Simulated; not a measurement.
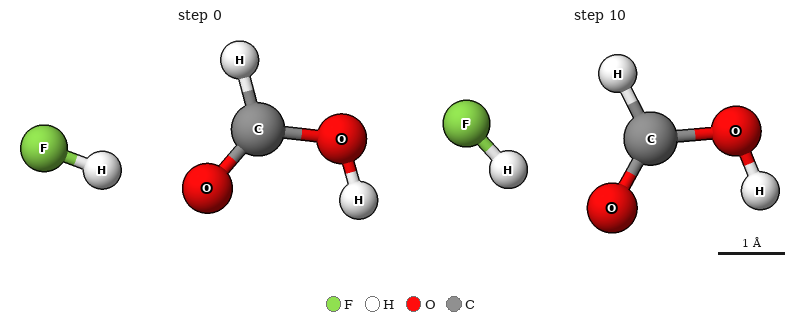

The structure of CH₃FO₂ (coarse preliminary run) before (left) and after (right) a relaxation, at one scale.

A ball-and-stick model, seen at a tilt.

The calculation used RKS PBE-D4/def2-SVP. Settings: force threshold 0.03 eV/Å; at most 250 steps.

> Describe what moved and what it gained.

The energy falls by 12.2 kJ/mol in 9 accepted moves (10 points after the start). The largest force component goes from 1.4 to 0.0093 eV/Å. The line search rejected the trial step at point 2 of the run, counted from 0. The F atom moves most after the best rigid fit: 0.51 Å. By element the largest moves are F 0.51 Å, H 0.40 Å, O 0.31 Å, C 0.18 Å. Among the contacts that change: C–O 1.307 → 1.333 Å, C–O 1.202 → 1.222 Å, C–H 1.098 → 1.115 Å, H–O 0.975 → 0.985 Å. Among the angles between lasting bonds that change: C–O–H 111.7° → 107.0°.

The run behind this (7 atoms in its input) needed 6.5 s of wall time on 4 threads of Intel Xeon Platinum 8488C. Launch command: `dft run in.yaml --threads 4 --pin off --events-out ev --progress --plain --max-ram 9574MiB`. The host was shared with other jobs. The program was a development build.
